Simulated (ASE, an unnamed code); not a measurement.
# Twisted 1T-MgBr2 bilayer, 13.17° (114 atoms): support functions against a reference

Aim: test how closely localised support functions follow the reference on twisted 1T-MgBr2 bilayer, 13.17° (114 atoms), and at what cost. A setting counts as converged where the r.m.s. difference of forces stays under 1 % of the r.m.s. force.

Main program and level: unnamed code; Kohn-Sham DFT, PBE+D3(BJ), PAW (set soft_2), plane waves.

**1. Set-up**

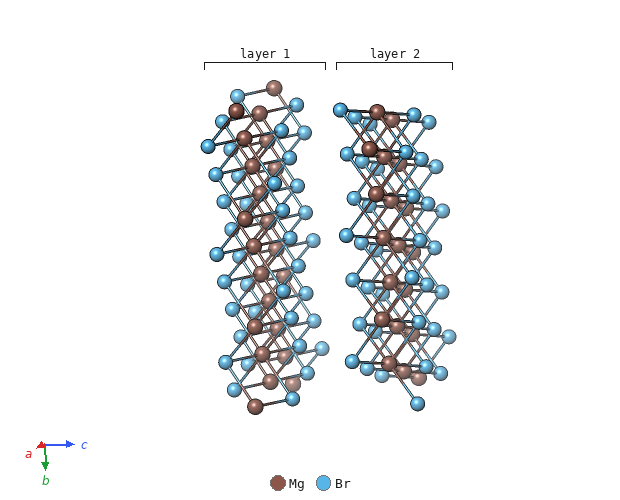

The cell as given, from the side, with the c axis across the page (magnesium brown, bromine blue). Some periodic images of atoms are drawn too.

The cell holds 114 atoms: 38 Mg and 76 Br. Its edges and angles: a = 16.651 Å, b = 16.651 Å, c = 21.120 Å, α = 90.0°, β = 90.0°, γ = 120.0°. It derives from MgBr2 (1T-MgBr2). 1T-MgBr2 (a = 3.82 Å) under 1T-MgBr2 (a = 3.82 Å), bilayer, commensurate cell of 19 unit cells a layer, twist 13.17 deg; facing planes 3.12 Å apart; 12 Å of vacuum; layers as built, displaced by a Gaussian of 0.01 Å. Regions: layer 1, 57 atoms (19 Mg and 38 Br); layer 2, 57 atoms (19 Mg and 38 Br). Vacuum lies along c.

What the set-up can't give: Beside vacuum, support functions can miss their usual error bounds without a warning. Sampling is at Γ alone, for a cell whose shortest periodic width is 14 Å.

**2. Plane-wave single point**

This run is the reference for what follows, at a cutoff of 420 eV.

File input.yaml:

```yaml
crystal:
  lattice:
    - [16.651, 0.0, 0.0]
    - [-8.3255, 14.42019, 0.0]
    - [0.0, 0.0, 21.12]
  atoms:
    - { symbol: Mg, position: [0.0518, 0.63056, 0.35479] }
    - { symbol: Br, position: [0.1754, 0.77273, 0.42566] }
    - { symbol: Br, position: [0.19426, 0.64996, 0.2841] }
    - { symbol: Mg, position: [0.15949, 0.89589, 0.35488] }
    - { symbol: Br, position: [0.27966, 0.03439, 0.42669] }
    - { symbol: Br, position: [0.29863, 0.91124, 0.28342] }
    - { symbol: Mg, position: [0.99893, 0.99992, 0.35441] }
    - { symbol: Br, position: [0.12326, 0.14069, 0.42649] }
    - { symbol: Br, position: [0.1404, 0.01735, 0.284] }
    - { symbol: Mg, position: [0.10571, 0.26294, 0.35587] }
    - { symbol: Br, position: [0.228, 0.40259, 0.42661] }
    - { symbol: Br, position: [0.24456, 0.27909, 0.28403] }
    - { symbol: Mg, position: [0.21078, 0.52733, 0.35493] }
    - { symbol: Br, position: [0.33356, 0.66749, 0.42543] }
    - { symbol: Br, position: [0.35039, 0.54296, 0.28424] }
    - { symbol: Mg, position: [0.31563, 0.78888, 0.35593] }
    - { symbol: Br, position: [0.43849, 0.92904, 0.42627] }
    - { symbol: Br, position: [0.45643, 0.80648, 0.28491] }
    - { symbol: Mg, position: [0.26226, 0.15734, 0.35442] }
    - { symbol: Br, position: [0.38752, 0.29985, 0.42639] }
    - { symbol: Br, position: [0.40483, 0.17657, 0.28439] }
    - { symbol: Mg, position: [0.36967, 0.42253, 0.35475] }
    - { symbol: Br, position: [0.49152, 0.56274, 0.42594] }
    - { symbol: Br, position: [0.50905, 0.43922, 0.28432] }
    - { symbol: Mg, position: [0.4735, 0.68368, 0.35477] }
    - { symbol: Br, position: [0.5963, 0.82494, 0.42671] }
    - { symbol: Br, position: [0.61457, 0.70102, 0.28383] }
    - { symbol: Mg, position: [0.57922, 0.94795, 0.35504] }
    - { symbol: Br, position: [0.70135, 0.08831, 0.42604] }
    - { symbol: Br, position: [0.71892, 0.96533, 0.28549] }
    - { symbol: Mg, position: [0.42095, 0.05303, 0.35503] }
    - { symbol: Br, position: [0.5436, 0.19309, 0.42653] }
    - { symbol: Br, position: [0.56129, 0.0706, 0.28357] }
    - { symbol: Mg, position: [0.52555, 0.31565, 0.35471] }
    - { symbol: Br, position: [0.64908, 0.45621, 0.42568] }
    - { symbol: Br, position: [0.66637, 0.33291, 0.28466] }
    - { symbol: Mg, position: [0.63077, 0.57918, 0.35427] }
    - { symbol: Br, position: [0.75389, 0.71849, 0.42593] }
    - { symbol: Br, position: [0.77058, 0.59573, 0.28361] }
    - { symbol: Mg, position: [0.73738, 0.84217, 0.35491] }
    - { symbol: Br, position: [0.85999, 0.98317, 0.42661] }
    - { symbol: Br, position: [0.877, 0.85976, 0.284] }
    - { symbol: Mg, position: [0.68544, 0.21077, 0.35488] }
    - { symbol: Br, position: [0.80654, 0.35002, 0.42653] }
    - { symbol: Br, position: [0.82375, 0.22924, 0.28412] }
    - { symbol: Mg, position: [0.78929, 0.47342, 0.35561] }
    - { symbol: Br, position: [0.91239, 0.61443, 0.4259] }
    - { symbol: Br, position: [0.93033, 0.49087, 0.28431] }
    - { symbol: Mg, position: [0.89425, 0.73736, 0.35592] }
    - { symbol: Br, position: [0.01777, 0.87842, 0.42573] }
    - { symbol: Br, position: [0.03506, 0.75444, 0.28392] }
    - { symbol: Mg, position: [0.84223, 0.10455, 0.35447] }
    - { symbol: Br, position: [0.96521, 0.24626, 0.42623] }
    - { symbol: Br, position: [0.98188, 0.12167, 0.28474] }
    - { symbol: Mg, position: [0.94786, 0.36856, 0.35386] }
    - { symbol: Br, position: [0.06972, 0.50916, 0.42606] }
    - { symbol: Br, position: [0.08764, 0.38588, 0.28449] }
    - { symbol: Mg, position: [0.51983, 0.33701, 0.64521] }
    - { symbol: Br, position: [0.66026, 0.46006, 0.7159] }
    - { symbol: Br, position: [0.64333, 0.32033, 0.5736] }
    - { symbol: Mg, position: [0.46816, 0.9175, 0.64443] }
    - { symbol: Br, position: [0.60795, 0.03928, 0.71575] }
    - { symbol: Br, position: [0.59096, 0.89979, 0.57394] }
    - { symbol: Mg, position: [0.62594, 0.18068, 0.64522] }
    - { symbol: Br, position: [0.7662, 0.3017, 0.71598] }
    - { symbol: Br, position: [0.74825, 0.16263, 0.57364] }
    - { symbol: Mg, position: [0.78341, 0.44299, 0.64533] }
    - { symbol: Br, position: [0.92243, 0.56534, 0.71591] }
    - { symbol: Br, position: [0.90587, 0.42573, 0.57395] }
    - { symbol: Mg, position: [0.41433, 0.49521, 0.6456] }
    - { symbol: Br, position: [0.55534, 0.61813, 0.71604] }
    - { symbol: Br, position: [0.53797, 0.47885, 0.57425] }
    - { symbol: Mg, position: [0.57187, 0.75767, 0.64496] }
    - { symbol: Br, position: [0.71459, 0.88266, 0.71632] }
    - { symbol: Br, position: [0.69576, 0.74176, 0.57294] }
    - { symbol: Mg, position: [0.73007, 0.02162, 0.64487] }
    - { symbol: Br, position: [0.87117, 0.14518, 0.7154] }
    - { symbol: Br, position: [0.85391, 0.00572, 0.57376] }
    [... 30 atom lines left out ...]
    - { symbol: Mg, position: [0.36246, 0.07528, 0.64482] }
    - { symbol: Br, position: [0.50152, 0.19764, 0.71649] }
    - { symbol: Br, position: [0.48602, 0.05738, 0.57315] }
    - { symbol: Mg, position: [0.31007, 0.65387, 0.64503] }
    - { symbol: Br, position: [0.45043, 0.77705, 0.71651] }
    - { symbol: Br, position: [0.43263, 0.63682, 0.57388] }
kpoints:
  mp_grid: { grid: [1, 1, 1] }
hamiltonian:
  xc: pbe
  dispersion: d3bj
scf:
  occupations: { method: fixed }
output:
  forces: true
  populations: true
  dos:
    method: { smearing: { sigma: 0.08 } }
    de: 0.1
    projected:
      site_lists:
        Br: [Br]
        Mg: [Mg]
        layer_1: [0, 1, 2, 3, 4, 5, 6, 7, 8, 9, 10, 11, 12, 13, 14, 15, 16, 17, 18, 19, 20, 21, 22, 23, 24, 25, 26, 27, 28, 29, 30, 31, 32, 33, 34, 35, 36, 37, 38, 39, 40, 41, 42, 43, 44, 45, 46, 47, 48, 49, 50, 51, 52, 53, 54, 55, 56]
        layer_2: [57, 58, 59, 60, 61, 62, 63, 64, 65, 66, 67, 68, 69, 70, 71, 72, 73, 74, 75, 76, 77, 78, 79, 80, 81, 82, 83, 84, 85, 86, 87, 88, 89, 90, 91, 92, 93, 94, 95, 96, 97, 98, 99, 100, 101, 102, 103, 104, 105, 106, 107, 108, 109, 110, 111, 112, 113]
  eigenvalues: true
  write_density: true
  write_potential: true
  volumetric_format: npy
```

On the command line:

```bash
> dft run input.yaml --threads 8 --pin off --max-ram 15872MiB --backend cpu --events-out ev --progress --plain --runs-dir out
```

Numbers of over 12 decimals in the logs are rounded to 6 here.

The program printed:

```text
Engine: dft, aarch64-unknown-linux-gnu
Pseudopotentials: kind: paw
Pseudopotential: Mg, paw, valence charge 10, recommended cutoff 420 eV (normal), Mg.paw
Pseudopotential: Br, paw, valence charge 7, recommended cutoff 420 eV (normal), Br.paw
Functional definition: PBE
  parameter kappa = 0.804
  parameter beta = 0.066725
  exchange = pbe_x(kappa = kappa, mu = beta*pi^2/3)
  correlation = pbe_c(beta = beta)
Crystal: 114 atoms, lattice volume = 5071.136 Å³
Basis set: ecut = 420 eV, 99053 PW (Γ), exchange–correlation on 240×240×288 points (8 copies of the dense FFT grid, shifted against one another)
Bands: 570, of which v1, the nominal top of the filled ones, is band 456 counted from 1 (455 counted from 0)
Symmetry: 1 space group operations
Space group: P1 (ITA 1), of the structure as read, at distance tolerance 1.7e-4 Å
k-points: 1
Non-local potential: Mg, projectors of the file, l = 0: 3, l = 1: 2, l = 2: 1
Non-local potential: Br, projectors of the file, l = 0: 2, l = 1: 2, l = 2: 2
PAW form: soft (Blöchl's): semilocal exchange-correlation on the pseudo side does not see the compensation charge
PAW one-centre angular grid: Mg, 110 points (default); XC on 64 Gauss nodes
PAW one-centre angular grid: Br, 110 points (default); XC on 64 Gauss nodes
Initial density: superposition of atomic densities (neutral atoms: chi_scale 0, normalization atom), corrected by the library's trained network
Initial wavefunctions: pseudopotential atomic-orbital guess
Functional: x = pbe(κ = 0.804, μ = 0.219515), c = pbe(β = 0.066725)
SCF iter   1: F=—  HF=-284821.557542 eV  |F-HF|=—  |Δ(HF+E_count)|=         —  Δρ=5.60e-4  dr2=1.64e-2  ethr=1.77e-3  ⟨swp⟩=5.0  Hψ=2258  notcnv=0  defer=112
preconditioner: auto → Resta (q_TF=auto, 2.050 Å⁻¹)  ε∞=2.2  [insulator: Δε(μ)=4.535 eV  Ē_g=11.578 eV  n_scr=744 (ndim 8)  ℏωp=12.9 eV  f_vac=0.418  ε∞_Penn≈2.2  vacuum switching on, ρ_ref=9.7e-3 e/Å³]
SCF iter   2: F=—  HF=-284821.534706 eV  |F-HF|=—  |Δ(HF+E_count)|=   2.28e-2  Δρ=2.52e-4  dr2=2.38e-3  ethr=1.79e-6  ⟨swp⟩=3.0  Hψ=1344  notcnv=0  defer=112
SCF iter   3: F=—  HF=-284821.537532 eV  |F-HF|=—  |Δ(HF+E_count)|=   2.83e-3  Δρ=6.63e-5  dr2=1.72e-4  ethr=2.61e-7  ⟨swp⟩=2.0  Hψ=758  notcnv=0  defer=112
SCF iter   4: F=—  HF=-284821.537752 eV  |F-HF|=—  |Δ(HF+E_count)|=   2.20e-4  Δρ=9.28e-6  dr2=7.92e-6  ethr=1.89e-8  ⟨swp⟩=2.0  Hψ=768  notcnv=0  defer=112
SCF iter   5: F=—  HF=-284821.537269 eV  |F-HF|=—  |Δ(HF+E_count)|=   4.83e-4  Δρ=3.64e-6  dr2=6.77e-7  ethr=8.68e-10  ⟨swp⟩=2.0  Hψ=754  notcnv=0  defer=112
SCF iter   6: F=-284821.537270 eV  HF=-284821.537270 eV  |F-HF|=7.68e-9  |Δ(HF+E_count)|=   1.27e-6  Δρ=7.45e-7  dr2=4.42e-8  ethr=1.10e-11  ⟨swp⟩=33.0  Hψ=6781  notcnv=0
SCF 1 converged in 6 iterations: F = -284821.537270 eV  dr2 = 4.42e-8
  greatest PAW one-centre occupation: 1.000 electrons in one spin orbital (limit 2), on the Mg atom at site 15 (counted from 0), in its partial waves of l = 0
WARN: The output density's exchange-correlation potential varies sharply where the density is thin. Do not read a vacuum level from v_tot or v_xc, or from such a field of the output density. On a cell that repeats whose density bears no net charge and no dipole along the vacuum's axis use v_es (v_loc + v_h of the components); [...]
SCF converged after 6 iterations
Free energy (F): -284821.537270 eV
Harris-Foulkes:  -284821.537270 eV  (|F-HF|=7.68e-9)
Internal energy: -284821.537270 eV  (E = F + TS)
E sigma→0 (E₀):  -284821.537270 eV
Fermi energy:    -1.208999 eV
--- Per-component energies (eV) ---
  E_band       = -18901.856059
  E_kinetic    = 13098.483559
  E_local      = -318668.324373  (includes V_loc(G=0)·N_el)
  E_nonlocal   = 8977.105773
  E_hartree    = 144510.768577
  E_xc         = -21247.022201
  E_vxc        = -9349.045569  (∫ρ·V_xc dr)
  E_paw        = -181874.430962  (= ΣΔE_a)
  E_vpaw       = -1981.633680  (= ΣTr[D̂ρ^β])
  E_aug_tail   = -0.000258  (compensation charges beyond the density's cutoff)
  E_ewald      = 70408.295984
  E_disp       = -26.413369  (pairwise vdW)
  E_smearing   = -0.000000  (= −TS)
  E_closure    = -0.000000  (closes the sum)
  Σ components = -284821.537270   (vs F -284821.537270, Δ=0.00e0)
--- Forces (eV/Å), atoms counted from 1 ---
  atom   1  Mg     0.00969830     0.10446908     0.00662357
  atom   2  Br     0.04559810     0.00318121    -0.00932058
  atom   3  Br    -0.05532486    -0.04578035    -0.12010732
  atom   4  Mg    -0.06549695    -0.08802398    -0.03317896
  atom   5  Br     0.07817501     0.21207793    -0.26283878
  atom   6  Br    -0.01088616     0.07952940    -0.03940894
  atom   7  Mg     0.07898882     0.00028950     0.09133996
  atom   8  Br    -0.04697907     0.07273301    -0.56082324
  atom   9  Br    -0.00203863     0.00735560    -0.13929467
  atom  10  Mg    -0.01748399     0.00550141    -0.00065544
  atom  11  Br    -0.14463177     0.15237691    -0.29387347
  atom  12  Br     0.01886462     0.10304679    -0.10085888
  atom  13  Mg     0.00343058    -0.09219746     0.06904251
  atom  14  Br    -0.00038767    -0.09335554     0.12156367
[...]
atom 113  Br     0.00229584    -0.01211027     0.04323336
  atom 114  Br     0.00631892    -0.02215967     0.02757236
  max |Σ_I F_I| component: 7.02e-6 eV/Å
--- Band table (eV) ---
  k-point 0: bands = ["-75.6217", "-75.6153", "-75.6148", "-75.6121", [... 554 levels ...], "6.5723", "6.5795", "6.5858", "6.5921", "6.6642", "6.6694", "6.7360", "6.7548", "6.7869", "6.7984", "6.8053", "6.8226"]
--- Löwdin populations: 114 sites ---
  site symbol       q [e]
     0     Mg      8.5907
     1     Br      7.6127
     2     Br      7.6127
[...]
113     Br      7.6107
  spilling = 0.007737 (of n_electrons = 912.000000)
```

Elapsed: 67 s, on 8 threads of Arm Neoverse V2, shared host; peak memory 6.8 GiB.

Reading the cycles: dr2 is the Hartree energy of the density residual (eV), the measure of convergence; HF is the Harris–Foulkes estimate of the energy, which meets the free energy F at convergence.

The program notes that the exchange-correlation potential is rough where the density is thin.

Read from the output:

```yaml
free_energy: -284821.5373 eV
free_energy_per_atom: -2498.4345 eV/atom
scf_cycles: 6
r_m_s_force_component: 0.1151 eV/Å
longest_force: 0.6011 eV/Å
fermi_energy: -1.209 eV
spacing_of_highest_filled_and_lowest_empty_level: 4.535 eV
potential_in_mid_vacuum_over_the_fermi_level: 7.116 eV
potential_4p5_a_over_the_upper_face: 7.117 eV
potential_4p5_a_under_the_lower_face: 7.115 eV
spilling_of_the_projection: 0.007737
```

Length of the force by element:

```
element  coordination  atoms  mean length of the force (eV/Å)  spread   least   most
     Br           all     76                            0.191   0.132  0.0282  0.601
     Mg           all     38                           0.0994  0.0383  0.0183  0.176
```

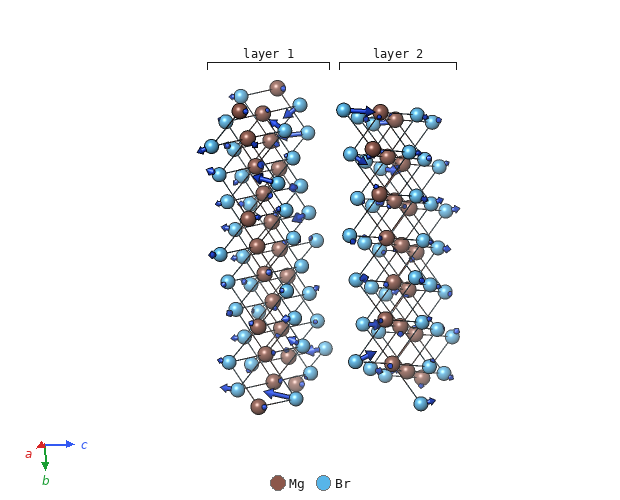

Forces as arrows; the longest in the cell is 0.601 eV/Å. Some periodic images of atoms are drawn too.

Löwdin charges by element (they lack the spilled electrons, 0.062 e an atom on average):

```csv
element,coordination,atoms,mean charge (e),spread,least,most
Br,all,76,-0.612,0.002,-0.616,-0.607
Mg,all,38,1.41,4.0e-4,1.41,1.41
```

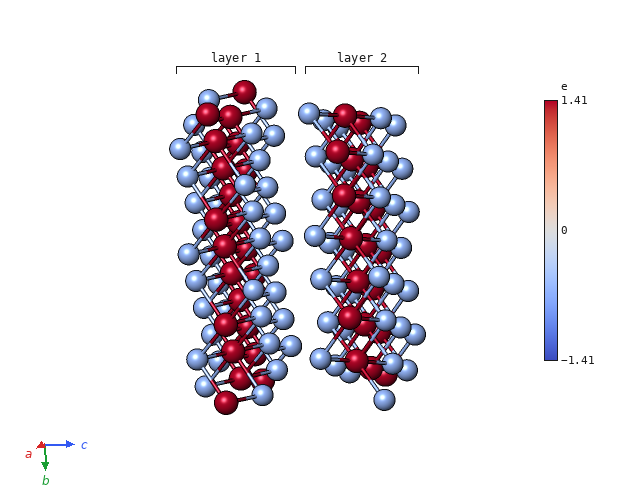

Atoms coloured by Löwdin charge. Some periodic images of atoms are drawn too.

By region:

```csv
region,atoms,mean length of the force (eV/Å)
layer 1,57,0.169
layer 2,57,0.153
```

States in the cell by windows of 1 eV, zero at the Fermi level; the larger projections on atomic orbitals stand beside the total:

```csv
from (eV),to (eV),total,Br p,layer 2,layer 1,Br s
-18,-15,0.0,0.0,0.0,0.0,0.0
-15,-14,0.6,0.0,0.3,0.3,0.4
-14,-13,148.9,0.9,74.4,74.3,140.3
-13,-12,2.5,0.0,1.2,1.2,2.4
-12,-4,0.0,0.0,0.0,0.0,0.0
-4,-3,70.8,57.2,35.0,35.2,1.8
-3,-2,88.8,82.6,43.4,43.5,1.4
-2,-1,132.2,128.5,64.8,64.8,0.4
-1,0,163.5,161.4,81.0,80.7,0.2
0,1,0.8,0.7,0.4,0.4,0.0
1,4,0.0,0.0,0.0,0.0,0.0
4,5,2.2,0.3,1.0,1.0,0.4
```

The curve was stored every 0.10 eV, coarse against its broadening of 0.08 eV, so these counts are rough.

With fixed occupations the program's Fermi level is the highest filled level; weight inside the gap is the broadening of levels at its edges.

The stored curve holds about 608 of the 912 electrons; the rest, give or take the few that broadening carries across the Fermi level, lie in deeper levels below its range.

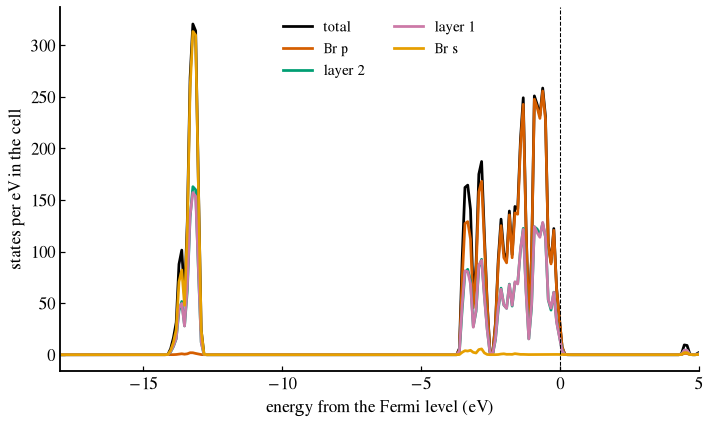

Total and projected density of states, with the broadening of the input.

The levels nearest the highest filled one (over half full), pooled over k-points and spins:

```csv
level less the highest filled one (eV),occupation
-0.184,2
-0.156,2
-0.142,2
-0.0632,2
-0.0399,2
0,2
4.54,0
5.11,0
5.44,0
5.45,0
5.46,0
5.49,0
```

Planar average of the electrostatic potential energy along the normal, with the Fermi level as zero, after a running mean with a triangular window 4 Å wide at its base:

```
height (Å)  potential energy (eV)
       0.0                   7.12
       0.9                   7.12
       1.6                   7.11
       2.5                   7.10
       3.4                   6.95
       4.3                   5.41
       5.0                   2.44
       5.9                  -1.77
       6.7                  -3.54
       7.5                  -3.97
       8.4                  -3.42
       9.2                  -1.40
      10.1                   1.87
      10.9                   2.13
      11.7                  -0.79
      12.6                  -3.28
      13.5                  -3.93
      14.2                  -3.64
      15.1                  -2.29
      16.0                   1.73
      16.7                   4.90
      17.6                   6.85
      18.5                   7.10
      19.4                   7.12
      20.1                   7.12
      21.0                   7.12
```

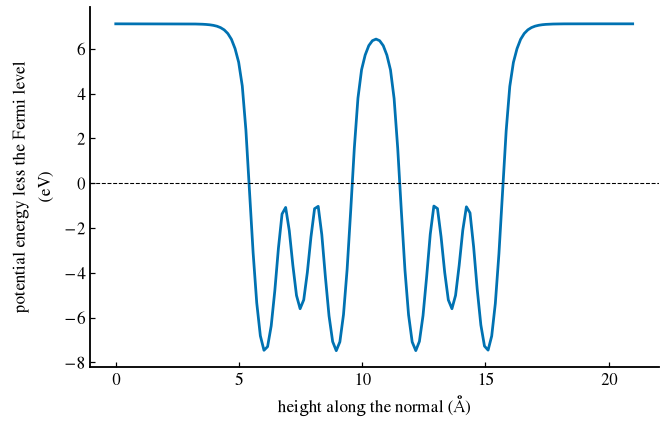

Planar average of the electrostatic potential energy; the dashed line is the Fermi level.

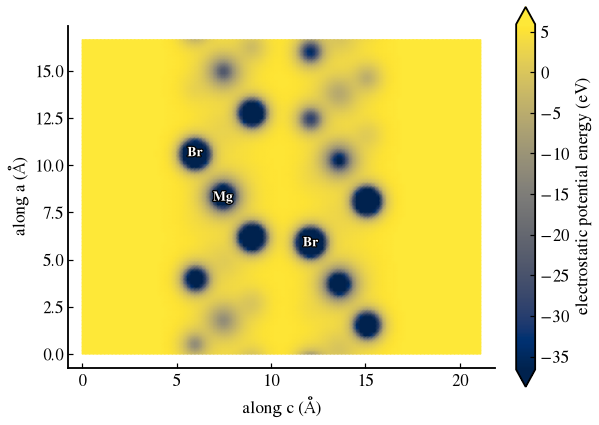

Electrostatic potential energy in the ca plane at fractional y = 0.006, with atoms of Mg and Br within 0.2 Å of it. With pseudopotentials it is smooth inside the atoms' cores, unlike the true potential. The map starts off the cell's origin, so that atoms lie inside it.

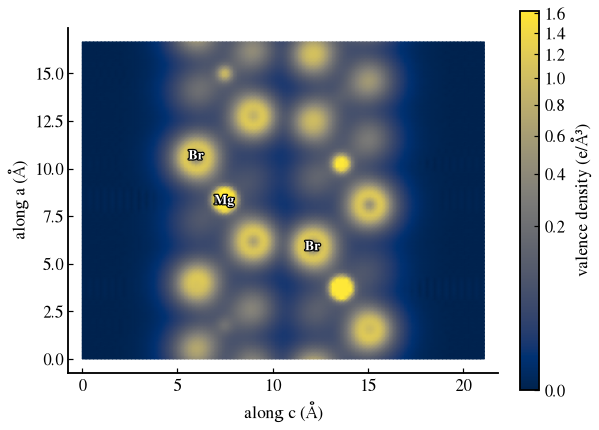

Valence density in the ca plane at fractional y = 0.006, with atoms of Mg and Br within 0.2 Å of it. It is the smooth field of the valence electrons, not physical close to the nuclei. The map starts off the cell's origin, so that atoms lie inside it. The colour scale is stretched toward low values.

Mean Löwdin charges: Br -0.61, Mg +1.41 e (they miss 0.77 % of the electrons, so they add up to more than the cell's charge). The potential stands 7.12 eV above the highest filled level over the upper face and 7.12 eV under the lower one, a reading of the ionisation potential at this level on the run's k-points.

(Continued in part 2 of 2.)

[Logs are printed without paths, hosts, clocks, repeated set-up lines and the standing remarks that a program may print on its own settings, such as how far it seeks lower states.]

[Hosts, paths, dates, database ids (printed as entryN), source tags and the programs' standing remarks are cut or masked in the printed files.]
